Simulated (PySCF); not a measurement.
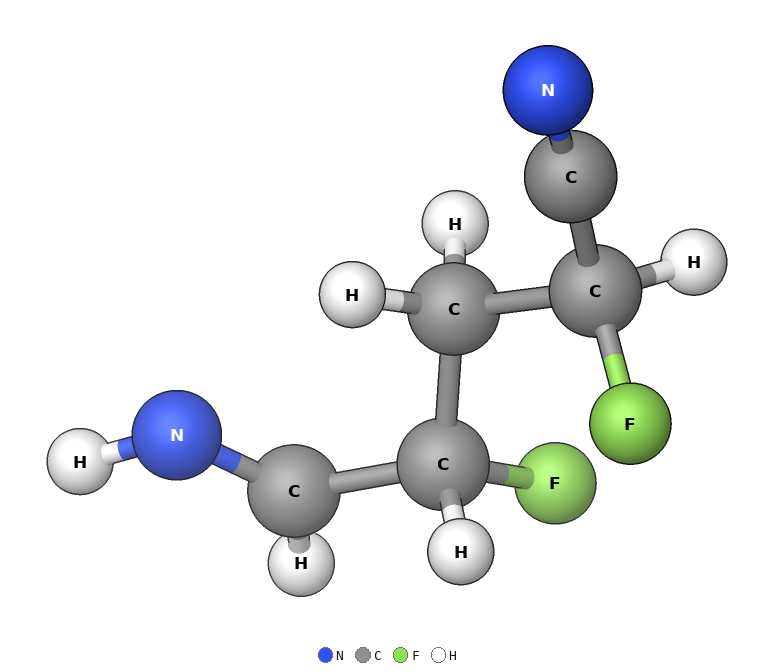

Geometry: an image of a reaction path computed with GFN2-xTB, not a minimum. Properties computed with PBE0/pcSseg-1, gas phase (PySCF 2.14.0).

What does the calculation give?

The species is C5H6F2N2 (`[H]/N=C/[C@@H](F)C[C@H](F)C#N`).
- dipole moment: 4.32 D
- HOMO energy (Kohn–Sham orbital): −8.21 eV
- LUMO energy (Kohn–Sham orbital): −0.86 eV
- HOMO–LUMO gap: 7.35 eV

The PBE0/pcSseg-1 NMR shielding run behind this (15 atoms in its input) took 67 s of wall time on one thread (processor not recorded).
